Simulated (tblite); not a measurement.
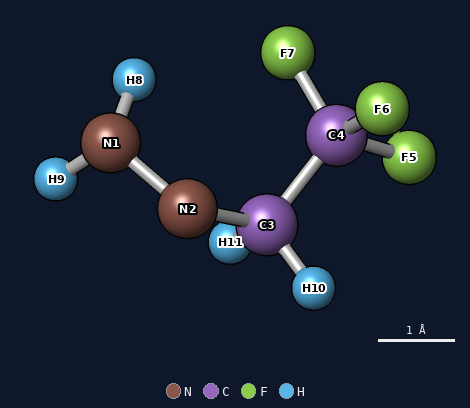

**Figure 1.** The input geometry (ball-and-stick view, seen at a tilt; atoms are numbered from 1 in the order of the input).

**Geometry relaxation of C$_{2}$H$_{4}$F$_{3}$N$_{2}$ (part 1 of 2)**

C$_{2}$H$_{4}$F$_{3}$N$_{2}$, multiplicity 2, SMILES N[N]CC(F)(F)F, computed with GFN2-xTB geometry optimisation, gas phase (tblite 0.8.0).

### Input
```
{"job": {"kind": "relax", "xc": "GFN2-xTB", "basis": "xTB"}, "charge": 0, "multiplicity": 2}
N     -1.622300    -0.678100    -0.644400
N     -0.381100    -1.120600    -0.305800
C      0.741700    -0.210600    -0.316900
C      0.712600     0.882700     0.732800
F      1.796000     1.639100     0.687600
F      0.675500     0.323800     1.966700
F     -0.359400     1.675300     0.645000
H     -1.812500     0.290900    -0.324100
H     -1.734600    -0.720100    -1.651300
H      1.666000    -0.750800    -0.198500
H      0.749600     0.300000    -1.304600
```

The first line tells a small driver script what to run in tblite; the rest is the geometry in Å.

Machine: 1 CPU thread, shared host.

Command:
```bash
OMP_NUM_THREADS=1 python <driver script> task.json out
```

### What the program printed
```
step      E/eV     max force
  0    -714.63129    1.690
  1    -714.70808    0.826
  2    -714.75264    0.783
  3    -714.81409    0.746
  4    -714.86525    0.804
  5    -714.92413    0.816
  6    -714.98682    0.717
  7    -715.03877    0.613
  8    -715.07206    0.589
  9    -715.09783    0.727
 10    -715.10860    1.025
 11    -715.13643    0.506
 12    -715.15526    0.341
 13    -715.16733    0.308
 14    -715.17797    0.356
 15    -715.19162    0.433
 16    -715.20831    0.398
 17    -715.22245    0.322
 18    -715.23120    0.222
 19    -715.23790    0.208
 20    -715.24234    0.201
 21    -715.24531    0.161
 22    -715.24777    0.156
 23    -715.25067    0.166
 24    -715.25517    0.180
 25    -715.25918    0.190
 26    -715.26274    0.194
 27    -715.26619    0.234
 28    -715.27035    0.268
 29    -715.27660    0.273
 30    -715.28240    0.215
 31    -715.28769    0.193
 32    -715.28994    0.149
 33    -715.29171    0.141
 34    -715.29410    0.112
 35    -715.29553    0.100
 36    -715.29717    0.114
 37    -715.29869    0.131
 38    -715.30043    0.123
 39    -715.30193    0.111
 40    -715.30318    0.126
 41    -715.30433    0.109
 42    -715.30572    0.114
 43    -715.30692    0.129
 44    -715.30798    0.070
 45    -715.30859    0.074
 46    -715.30909    0.065
 47    -715.30955    0.062
 48    -715.31010    0.054
 49    -715.31050    0.053
 50    -715.31080    0.051
 51    -715.31108    0.049
 52    -715.31142    0.055
 53    -715.31178    0.051
 54    -715.31207    0.053
 55    -715.31226    0.042
 56    -715.31239    0.031
 57    -715.31249    0.026
 58    -715.31257    0.026
 59    -715.31262    0.027
 60    -715.31268    0.024
 61    -715.31276    0.024
 62    -715.31287    0.027
 63    -715.31296    0.023
 64    -715.31304    0.033
 65    -715.31313    0.033
 66    -715.31323    0.039
 67    -715.31336    0.041
 68    -715.31349    0.043
 69    -715.31364    0.048
 70    -715.31390    0.050
 71    -715.31435    0.071
 72    -715.31493    0.083
 73    -715.31551    0.066
 74    -715.31598    0.054
 75    -715.31631    0.046
 76    -715.31655    0.039
 77    -715.31667    0.058
 78    -715.31677    0.026
 79    -715.31683    0.019
 80    -715.31687    0.014
 81    -715.31689    0.018
 82    -715.31690    0.010
 83    -715.31692    0.009
```

### Trajectory as extended XYZ (Å, eV, eV/Å), 42 of the 84 frames kept, from step=0 to step=83
```
11
Properties=species:S:1:pos:R:3:forces:R:3 step=0 energy=-714.63129
N    -1.6223   -0.6781   -0.6444    1.2230   0.9930   0.6120
N    -0.3811   -1.1206   -0.3058    0.1720  -0.3560  -0.7160
C     0.7417   -0.2106   -0.3169   -1.2250   0.3430  -0.5280
C     0.7126    0.8827    0.7328   -0.1820  -0.8470   0.7960
F     1.7960    1.6391    0.6876    0.3500   0.4920  -0.0210
F     0.6755    0.3238    1.9667   -0.0110   0.3300  -0.1620
F    -0.3594    1.6753    0.6450   -0.0740   0.2940  -0.0270
H    -1.8125    0.2909   -0.3241   -0.0510  -0.2670  -0.2600
H    -1.7346   -0.7201   -1.6513   -0.5180  -0.5090  -0.0380
H     1.6660   -0.7508   -0.1985    0.1810  -0.4430   0.1440
H     0.7496    0.3000   -1.3046    0.1360  -0.0300   0.2010
11
Properties=species:S:1:pos:R:3:forces:R:3 step=2 energy=-714.75264
N    -1.5852   -0.6526   -0.6379    0.1870   0.1340  -0.3240
N    -0.3728   -1.1323   -0.3323    0.2980  -0.1450  -0.5410
C     0.7166   -0.2078   -0.3270    0.3790  -0.1930   0.1930
C     0.7078    0.8635    0.7536   -0.0070   0.2310  -0.1450
F     1.8021    1.6510    0.6872   -0.2110  -0.0960   0.0140
F     0.6750    0.3332    1.9665   -0.0200   0.0280   0.3600
F    -0.3597    1.6844    0.6456    0.1150   0.0690   0.0990
H    -1.8137    0.2909   -0.3298    0.0870   0.3280   0.0150
H    -1.7546   -0.7397   -1.6431   -0.5230  -0.4780   0.3340
H     1.6624   -0.7611   -0.1952   -0.3620  -0.0280   0.0030
H     0.7537    0.3019   -1.3009    0.0560   0.1500  -0.0080
11
Properties=species:S:1:pos:R:3:forces:R:3 step=4 energy=-714.86525
N    -1.5280   -0.6111   -0.6562   -0.6560  -0.2740  -0.3750
N    -0.3405   -1.1544   -0.4096   -0.0330   0.4210  -0.1910
C     0.7159   -0.2157   -0.3263    0.6180   0.0970   0.1480
C     0.7008    0.8575    0.7696    0.0300   0.3600  -0.2720
F     1.7929    1.6570    0.6878   -0.2180  -0.3260   0.0300
F     0.6726    0.3486    1.9932   -0.0390   0.0110   0.1670
F    -0.3512    1.7007    0.6547    0.0280  -0.1030   0.1200
H    -1.8049    0.3161   -0.3364    0.3990   0.1200  -0.0110
H    -1.8254   -0.8047   -1.6062   -0.5500  -0.3500   0.1910
H     1.6348   -0.7788   -0.1896    0.2580  -0.1000   0.0580
H     0.7647    0.3162   -1.2942    0.1620   0.1450   0.1350
11
Properties=species:S:1:pos:R:3:forces:R:3 step=6 energy=-714.98682
N    -1.4984   -0.5757   -0.7042   -0.5310  -0.2480  -0.1970
N    -0.3079   -1.1459   -0.5213   -0.3670   0.5920   0.1700
C     0.7449   -0.2141   -0.3221   -0.1490   0.1350  -0.1580
C     0.6925    0.8634    0.7809   -0.0050  -0.2340   0.1120
F     1.7739    1.6461    0.6908    0.3180  -0.0100   0.0380
F     0.6662    0.3724    2.0307   -0.0630   0.0390  -0.2830
F    -0.3432    1.7151    0.6740   -0.2550  -0.1300   0.0010
H    -1.7624    0.3497   -0.3505    0.3380  -0.3120  -0.3040
H    -1.9586   -0.9131   -1.5423   -0.3040  -0.0270   0.3710
H     1.6288   -0.8121   -0.1757    0.5520  -0.0150   0.1210
H     0.7957    0.3458   -1.2736    0.4650   0.2110   0.1280
11
Properties=species:S:1:pos:R:3:forces:R:3 step=8 energy=-715.07206
N    -1.5101   -0.5660   -0.7476    0.0020  -0.0400   0.1060
N    -0.3046   -1.1100   -0.5889   -0.1210  -0.0990   0.1690
C     0.7642   -0.2086   -0.3248   -0.3810   0.0120  -0.1920
C     0.6881    0.8610    0.7892    0.0510  -0.1990   0.1120
F     1.7762    1.6349    0.6959    0.2790   0.0940   0.0680
F     0.6578    0.3881    2.0438   -0.0450  -0.0940  -0.2500
F    -0.3507    1.7148    0.6875   -0.1380  -0.1860  -0.1010
H    -1.7153    0.3583   -0.3787   -0.1540  -0.0880  -0.3520
H    -2.0702   -0.9910   -1.4763   -0.0240   0.1230   0.3660
H     1.6494   -0.8309   -0.1603   -0.0200   0.2760   0.0340
H     0.8469    0.3807   -1.2530    0.5520   0.2010   0.0400
11
Properties=species:S:1:pos:R:3:forces:R:3 step=10 energy=-715.10860
N    -1.5181   -0.5602   -0.7671   -0.4060  -0.5680  -0.4150
N    -0.3104   -1.0904   -0.6284    0.3240  -0.3910   0.1070
C     0.7602   -0.2035   -0.3373    0.1830   0.0450  -0.0310
C     0.6893    0.8512    0.7969    0.0230   0.1910  -0.3060
F     1.7940    1.6292    0.7054   -0.2190  -0.1220   0.0890
F     0.6480    0.3905    2.0392    0.0190  -0.2960   0.1070
F    -0.3647    1.6990    0.6907    0.1480  -0.1530  -0.1170
H    -1.6909    0.3622   -0.4264   -0.4560   0.5500  -0.1030
H    -2.1643   -1.0468   -1.4050    0.5960   0.4330   0.7120
H     1.6610   -0.8228   -0.1468   -0.4560   0.3150  -0.0740
H     0.9275    0.4230   -1.2345    0.2430  -0.0040   0.0300
11
Properties=species:S:1:pos:R:3:forces:R:3 step=12 energy=-715.15526
N    -1.5230   -0.5723   -0.7491    0.1440   0.1550   0.2670
N    -0.3113   -1.1041   -0.6030    0.1020   0.0830  -0.0190
C     0.7539   -0.1988   -0.3437    0.2300   0.0610   0.0400
C     0.6923    0.8509    0.7871   -0.0560   0.0490  -0.1050
F     1.7962    1.6276    0.7105   -0.2260  -0.1000   0.0560
F     0.6483    0.3726    2.0286    0.0150  -0.2030  -0.0050
F    -0.3650    1.6855    0.6804    0.0850   0.0130  -0.0610
H    -1.7160    0.3702   -0.4422   -0.1610   0.1440  -0.1800
H    -2.1422   -1.0254   -1.3964   -0.0450  -0.1620   0.0720
H     1.6495   -0.8000   -0.1497   -0.1020   0.0000  -0.0010
H     0.9489    0.4250   -1.2358    0.0130  -0.0400  -0.0640
11
Properties=species:S:1:pos:R:3:forces:R:3 step=14 energy=-715.17797
N    -1.5217   -0.5681   -0.7422   -0.0200   0.1360   0.0940
N    -0.3022   -1.0976   -0.6186   -0.0600   0.3490  -0.0410
C     0.7621   -0.1883   -0.3526    0.0220   0.0500  -0.0440
C     0.6890    0.8469    0.7812   -0.0790  -0.1190   0.0890
F     1.7892    1.6187    0.7219   -0.0470   0.0620   0.0500
F     0.6444    0.3517    2.0228   -0.0400  -0.1340  -0.1360
F    -0.3653    1.6747    0.6733   -0.0500   0.1310  -0.0070
H    -1.7284    0.3916   -0.4857    0.0140  -0.0440  -0.1550
H    -2.1765   -1.0531   -1.3392    0.1970  -0.0910   0.2010
H     1.6412   -0.7885   -0.1437    0.2090  -0.2410   0.0550
H     0.9996    0.4433   -1.2304   -0.1470  -0.0990  -0.1080
11
Properties=species:S:1:pos:R:3:forces:R:3 step=16 energy=-715.20831
N    -1.5228   -0.5521   -0.7233   -0.1460   0.0210  -0.0460
N    -0.2918   -1.0628   -0.6415   -0.1350   0.1170  -0.0610
C     0.7817   -0.1720   -0.3656   -0.1380  -0.1020  -0.0910
C     0.6786    0.8370    0.7759    0.0350  -0.0470   0.1260
F     1.7717    1.6111    0.7424    0.2090   0.2430   0.1030
F     0.6354    0.3088    2.0057   -0.1680  -0.0370  -0.1700
F    -0.3676    1.6713    0.6632   -0.1420   0.0530   0.0970
H    -1.7474    0.4222   -0.5550    0.1150   0.0070  -0.0730
H    -2.1990   -1.0962   -1.2476    0.3300   0.0050   0.2220
H     1.6428   -0.7926   -0.1328    0.1840  -0.1910   0.0080
H     1.0500    0.4567   -1.2348   -0.1450  -0.0700  -0.1160
11
Properties=species:S:1:pos:R:3:forces:R:3 step=18 energy=-715.23120
N    -1.5271   -0.5326   -0.6962   -0.0330  -0.0020   0.0020
N    -0.2907   -1.0301   -0.6553   -0.0640  -0.1820  -0.0320
C     0.7956   -0.1653   -0.3780   -0.0120  -0.0640  -0.0230
C     0.6732    0.8314    0.7735    0.1350   0.1450  -0.0700
F     1.7637    1.6185    0.7666    0.1040   0.1250   0.1510
F     0.6181    0.2663    1.9810   -0.1810   0.0440  -0.0460
F    -0.3746    1.6716    0.6600   -0.0180  -0.1140   0.1340
H    -1.7620    0.4489   -0.6137    0.1380   0.0880  -0.0400
H    -2.1865   -1.1277   -1.1736    0.0750  -0.0240   0.0770
H     1.6509   -0.8062   -0.1268   -0.0780   0.0390  -0.1120
H     1.0710    0.4564   -1.2507   -0.0660  -0.0540  -0.0400
11
Properties=species:S:1:pos:R:3:forces:R:3 step=20 energy=-715.24234
N    -1.5299   -0.5196   -0.6795    0.0480  -0.0780  -0.0170
N    -0.2935   -1.0208   -0.6655    0.0330  -0.0740   0.0750
C     0.8013   -0.1641   -0.3875    0.0380   0.0580   0.0050
C     0.6778    0.8351    0.7690    0.0240   0.0400  -0.0670
F     1.7657    1.6305    0.7907   -0.0670  -0.0380   0.1110
F     0.5966    0.2455    1.9631   -0.0500   0.0560   0.0230
F    -0.3799    1.6649    0.6665    0.0620  -0.0580   0.0330
H    -1.7598    0.4682   -0.6518    0.1340  -0.0030  -0.0500
H    -2.1783   -1.1493   -1.1254   -0.0600   0.0660   0.0490
H     1.6517   -0.8122   -0.1305   -0.1200   0.0850  -0.1370
H     1.0798    0.4530   -1.2623   -0.0420  -0.0540  -0.0240
11
Properties=species:S:1:pos:R:3:forces:R:3 step=22 energy=-715.24777
N    -1.5278   -0.5195   -0.6772    0.0280  -0.0480  -0.0330
N    -0.2930   -1.0255   -0.6650    0.0390   0.0390   0.1150
C     0.8008   -0.1617   -0.3914   -0.0050   0.0670  -0.0100
C     0.6825    0.8387    0.7656   -0.0870  -0.0760   0.0680
F     1.7670    1.6351    0.8063   -0.0720  -0.0670   0.0360
F     0.5844    0.2463    1.9587    0.0440  -0.0240   0.0420
F    -0.3797    1.6587    0.6728    0.0000   0.0910  -0.0810
H    -1.7453    0.4734   -0.6652    0.1110  -0.0930  -0.0580
H    -2.1829   -1.1538   -1.1090   -0.0330   0.1140   0.0620
H     1.6463   -0.8094   -0.1414    0.0310  -0.0030  -0.0690
H     1.0792    0.4493   -1.2675   -0.0560   0.0010  -0.0720
11
Properties=species:S:1:pos:R:3:forces:R:3 step=24 energy=-715.25517
N    -1.5205   -0.5239   -0.6759   -0.0160   0.0930  -0.0020
N    -0.2876   -1.0307   -0.6508   -0.0330  -0.0430   0.0640
C     0.8001   -0.1543   -0.3948   -0.0300  -0.0540  -0.0270
C     0.6803    0.8376    0.7665   -0.0700  -0.0290   0.1210
F     1.7616    1.6332    0.8249    0.0300  -0.0180  -0.0270
F     0.5762    0.2460    1.9597    0.0140  -0.0980   0.0160
F    -0.3785    1.6600    0.6721   -0.0680   0.1140  -0.0990
H    -1.7202    0.4723   -0.6803    0.0580  -0.0710  -0.0540
H    -2.1921   -1.1482   -1.0946    0.0140   0.0400   0.0430
H     1.6424   -0.8052   -0.1603    0.1770  -0.0280   0.0160
H     1.0699    0.4446   -1.2799   -0.0790   0.0920  -0.0510
11
Properties=species:S:1:pos:R:3:forces:R:3 step=26 energy=-715.26274
N    -1.5125   -0.5188   -0.6614   -0.0170   0.1630   0.0050
N    -0.2835   -1.0313   -0.6291   -0.0240  -0.1240   0.0220
C     0.8041   -0.1460   -0.4051    0.0070  -0.1190   0.0040
C     0.6731    0.8350    0.7702    0.0200   0.0220  -0.0160
F     1.7528    1.6314    0.8582    0.0350  -0.0370  -0.0560
F     0.5582    0.2233    1.9518   -0.0560  -0.0480  -0.0410
F    -0.3822    1.6655    0.6643    0.0060  -0.0070  -0.0290
H    -1.6898    0.4786   -0.7264    0.0010  -0.0170  -0.0480
H    -2.1971   -1.1480   -1.0476   -0.0020  -0.0180   0.0140
H     1.6491   -0.8018   -0.1839    0.1530   0.0760   0.0440
H     1.0595    0.4436   -1.3044   -0.1240   0.1090   0.1010
11
Properties=species:S:1:pos:R:3:forces:R:3 step=28 energy=-715.27035
N    -1.5055   -0.5066   -0.6438    0.0270   0.0590  -0.0350
N    -0.2836   -1.0384   -0.6007    0.0480  -0.0110   0.0130
C     0.8083   -0.1456   -0.4158    0.0270  -0.0350   0.0730
C     0.6672    0.8323    0.7715    0.0590  -0.0550  -0.1420
F     1.7468    1.6263    0.8889   -0.0220  -0.0890  -0.0650
F     0.5346    0.1937    1.9378   -0.0820   0.0730  -0.0800
F    -0.3858    1.6693    0.6529    0.1210  -0.1180   0.0380
H    -1.6602    0.4868   -0.7812   -0.0150   0.0060  -0.0480
H    -2.1990   -1.1465   -0.9957   -0.0260  -0.0070   0.0160
H     1.6690   -0.7905   -0.2051    0.0270   0.1470   0.0180
H     1.0398    0.4506   -1.3221   -0.1630   0.0300   0.2110
11
Properties=species:S:1:pos:R:3:forces:R:3 step=30 energy=-715.28240
N    -1.4935   -0.4945   -0.6327    0.0130  -0.1180  -0.0940
N    -0.2840   -1.0573   -0.5573    0.0860   0.1800  -0.0220
C     0.8101   -0.1536   -0.4205    0.0070   0.1140   0.0960
C     0.6633    0.8239    0.7670    0.0360  -0.1300  -0.0630
F     1.7438    1.6102    0.9113    0.0030  -0.0940  -0.0730
F     0.5039    0.1708    1.9215   -0.0610   0.1160  -0.0120
F    -0.3818    1.6688    0.6383    0.1230  -0.1190   0.0310
H    -1.6192    0.4922   -0.8381    0.0040  -0.0310  -0.0480
H    -2.2062   -1.1350   -0.9513    0.0530   0.0530   0.0600
H     1.7038   -0.7611   -0.2292   -0.1260   0.1020  -0.0260
H     0.9915    0.4670   -1.3223   -0.1360  -0.0730   0.1490
11
Properties=species:S:1:pos:R:3:forces:R:3 step=32 energy=-715.28994
N    -1.4845   -0.4968   -0.6386   -0.0500  -0.0110  -0.0970
N    -0.2799   -1.0654   -0.5398    0.0030   0.0610  -0.0270
C     0.8084   -0.1557   -0.4143   -0.0540   0.0620   0.0170
C     0.6645    0.8152    0.7639    0.0050  -0.0040   0.1320
F     1.7463    1.5968    0.9093    0.0970  -0.0520  -0.0530
F     0.4899    0.1759    1.9209   -0.0130   0.0020   0.0990
F    -0.3727    1.6644    0.6342   -0.0140   0.0060  -0.0400
H    -1.5969    0.4916   -0.8521    0.0000  -0.0960  -0.0390
H    -2.2124   -1.1259   -0.9472    0.1290   0.0280   0.0700
H     1.7151   -0.7416   -0.2404   -0.0640  -0.0060  -0.0220
H     0.9538    0.4728   -1.3093   -0.0390   0.0120  -0.0400
11
Properties=species:S:1:pos:R:3:forces:R:3 step=34 energy=-715.29410
N    -1.4778   -0.4979   -0.6448   -0.0460   0.0650  -0.0670
N    -0.2754   -1.0663   -0.5327   -0.0620  -0.0460   0.0020
C     0.8049   -0.1499   -0.4116   -0.0160  -0.0540  -0.0270
C     0.6642    0.8118    0.7727    0.0080   0.0630   0.0170
F     1.7526    1.5869    0.9119    0.0460  -0.0550   0.0120
F     0.4790    0.1775    1.9299    0.0210   0.0190   0.0520
F    -0.3692    1.6648    0.6302    0.0040   0.0310   0.0200
H    -1.5782    0.4891   -0.8686   -0.0470  -0.0900  -0.0470
H    -2.2122   -1.1250   -0.9352    0.0960  -0.0120   0.0400
H     1.7138   -0.7346   -0.2533   -0.0080   0.0010  -0.0050
H     0.9298    0.4749   -1.3117    0.0040   0.0770   0.0040
11
Properties=species:S:1:pos:R:3:forces:R:3 step=36 energy=-715.29717
N    -1.4747   -0.4942   -0.6512   -0.0140  -0.0090  -0.0290
N    -0.2761   -1.0666   -0.5272   -0.0260  -0.0380   0.0220
C     0.8015   -0.1481   -0.4113    0.0050  -0.0300  -0.0170
C     0.6644    0.8089    0.7796   -0.0030   0.0020  -0.0650
F     1.7628    1.5716    0.9133   -0.0290  -0.0350   0.0730
F     0.4689    0.1758    1.9372    0.0540   0.0750  -0.0210
F    -0.3653    1.6646    0.6260    0.0490   0.0640   0.0810
H    -1.5697    0.4863   -0.8966   -0.0680  -0.0310  -0.0640
H    -2.2095   -1.1300   -0.9139    0.0170  -0.0160   0.0050
H     1.7163   -0.7242   -0.2613    0.0010  -0.0270  -0.0230
H     0.9131    0.4873   -1.3079    0.0130   0.0450   0.0390
11
Properties=species:S:1:pos:R:3:forces:R:3 step=38 energy=-715.30043
N    -1.4759   -0.4906   -0.6588    0.0220  -0.0560  -0.0050
N    -0.2792   -1.0649   -0.5268    0.0360   0.0400   0.0210
C     0.7986   -0.1466   -0.4133    0.0060   0.0290   0.0150
C     0.6647    0.8063    0.7823    0.0030  -0.0380  -0.0250
F     1.7721    1.5542    0.9186   -0.0320   0.0260   0.0600
F     0.4655    0.1775    1.9425    0.0340   0.0480  -0.0530
F    -0.3589    1.6681    0.6283    0.0630   0.0730   0.0770
H    -1.5756    0.4820   -0.9321   -0.0510  -0.0370  -0.0560
H    -2.2063   -1.1418   -0.8879   -0.0730  -0.0030  -0.0310
H     1.7159   -0.7182   -0.2660    0.0070  -0.0530  -0.0390
H     0.9107    0.5053   -1.3002   -0.0150  -0.0280   0.0380
11
Properties=species:S:1:pos:R:3:forces:R:3 step=40 energy=-715.30318
N    -1.4766   -0.4927   -0.6671    0.0360   0.0130   0.0020
N    -0.2796   -1.0632   -0.5249    0.0290   0.0510   0.0140
C     0.7967   -0.1438   -0.4148    0.0090   0.0270   0.0320
C     0.6655    0.8054    0.7839    0.0380   0.0250   0.0610
F     1.7771    1.5435    0.9305    0.0420   0.0760  -0.0120
F     0.4659    0.1837    1.9460   -0.0250  -0.0690  -0.0160
F    -0.3498    1.6783    0.6374    0.0380   0.0340   0.0080
H    -1.5815    0.4740   -0.9627   -0.0280  -0.0700  -0.0310
H    -2.2071   -1.1504   -0.8704   -0.1120  -0.0280  -0.0510
H     1.7133   -0.7198   -0.2756    0.0020  -0.0140  -0.0210
H     0.9077    0.5164   -1.2956   -0.0300  -0.0460   0.0140
11
Properties=species:S:1:pos:R:3:forces:R:3 step=43 energy=-715.30692
N    -1.4720   -0.5005   -0.6801   -0.0460   0.1130  -0.0330
N    -0.2769   -1.0631   -0.4992   -0.0700   0.0030   0.0170
C     0.7943   -0.1363   -0.4119    0.0080  -0.0100   0.0080
C     0.6727    0.8077    0.7953    0.0500   0.0560   0.0170
F     1.7913    1.5343    0.9559    0.0240   0.0060  -0.0110
F     0.4513    0.1790    1.9483    0.0090  -0.0620   0.0060
F    -0.3284    1.6984    0.6478    0.0300  -0.0330  -0.0280
H    -1.5710    0.4526   -1.0266   -0.0020  -0.1270   0.0200
H    -2.2195   -1.1539   -0.8434    0.0290  -0.0180  -0.0290
H     1.7169   -0.7132   -0.3072   -0.0330   0.0690   0.0440
H     0.8728    0.5264   -1.2922    0.0000   0.0030  -0.0120
```

Cost: the GFN2-xTB geometry optimisation behind this (11 atoms in its input) took 0.26 s on one thread of Arm Neoverse V2. The machine was shared with other jobs.
